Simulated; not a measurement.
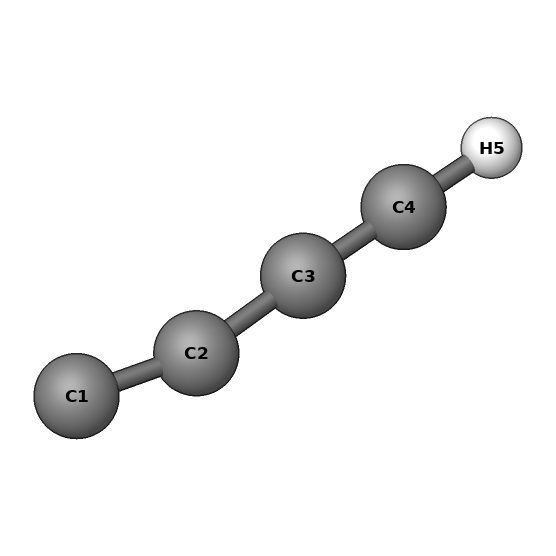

The questions are on Mulliken charges. The species is neutral and a spin doublet. Computed geometry: PBE-D4/def2-SVP optimisation. No frequency run is at hand to confirm it as a minimum. Level of theory: UKS PBE-D4/def2-SVP.

List the Mulliken charges.

| atom | value (e) |
| --- | --- |
| C1 | −0.24 |
| C2 | 0.10 |
| C3 | 0.37 |
| C4 | −0.29 |
| H5 | 0.06 |

Mulliken values depend strongly on the basis set and can even reverse the polarity of a bond.

Cost: the run behind this (5 atoms in its input) took 15 s (wall time) on 2 threads of Arm Neoverse V2. The host was shared with other jobs. The program was a development build.
